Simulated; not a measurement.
# Band structures of SnS and SnSe

SnS and SnSe in single layers of one structure, both from a PBE calculation with spin–orbit coupling by the program. They differ in one element alone, S and Se, which stand in one column of the periodic table. Each panel has its zero at its own valence-band top.

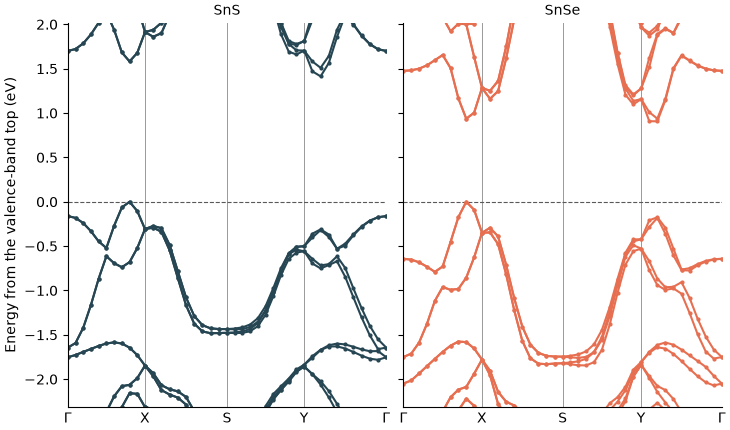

```
compound  a (Å)  gap on the path (eV)      kind                                     valence top                               conduction bottom
     SnS   4.32                  1.41  indirect  between X and Γ (about 20 % of the way from X)  between Y and Γ (about 20 % of the way from Y)
    SnSe   4.40                  0.91  indirect  between X and Γ (about 20 % of the way from X)  between Y and Γ (about 20 % of the way from Y)
```

From SnS to SnSe the gap falls, from 1.41 to 0.91 eV. Both gaps are indirect on this path. Spin–orbit coupling is included.

Wall times of the underlying runs (SCF and bands, PBE, spin-orbit, 4 atoms, k-mesh 6×6×1, cutoff 420 eV), all on 1 × NVIDIA H100 80GB HBM3 (shared by up to 6 runs) with 3 threads of AMD EPYC 7R13 (Zen 3), shared host:

| formula | wall time |
| --- | --- |
| SnS | 11 s |
| SnSe | 15 s |
